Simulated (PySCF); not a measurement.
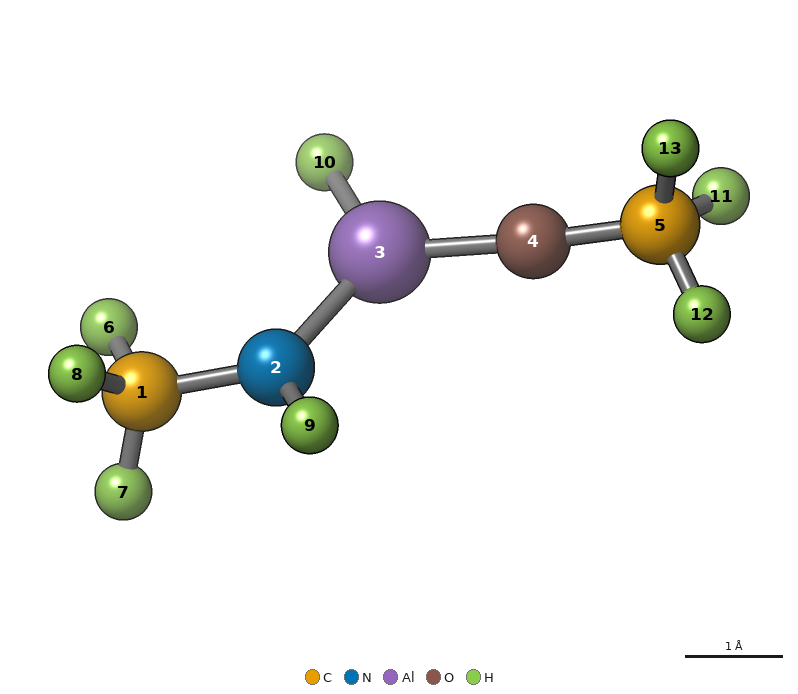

Orthographic view. Atoms fade into the background with distance from the viewer. The computed structure is the end point of a PBE0-D3(BJ)/def2-SVP optimisation. No frequency run is at hand to confirm it as a minimum.

Write a Z-matrix (Å, degrees) in the order of the atom numbers, with these reference atoms: 2 to 1; 3 to 2, 1; 4 to 3, 2, 1; 5 to 4, 2, 1; 6 to 1, 2, 3; 7 to 1, 6, 2; 8 to 1, 6, 7; 9 to 2, 1, 6; 10 to 3, 4, 2; 11 to 5, 4, 10; 12 to 5, 11, 4; 13 to 5, 12, 11.

```
C  
N    1   1.443
Al   2   1.774   1   127.5
O    3   1.674   2   119.1   1   180.0
C    4   1.372   2   152.8   1   178.8
H    1   1.102   2   110.2   3     0.7
H    1   1.106   6   106.6   2  -122.9
H    1   1.107   6   106.6   7  -114.1
H    2   1.015   1   112.4   6  -179.9
H    3   1.580   4   121.9   2   180.0
H    5   1.106   4   111.8  10   -34.1
H    5   1.106  11   107.3   4   122.7
H    5   1.106  12   107.1  11  -114.8
```

Run time: the PBE0-D3(BJ)/def2-SVP geometry optimisation behind this (13 atoms in its input) needed 16 s (wall time) on one thread of Arm Neoverse V2, with a peak memory of 0.46 GiB. The host was shared, so the time is rough.
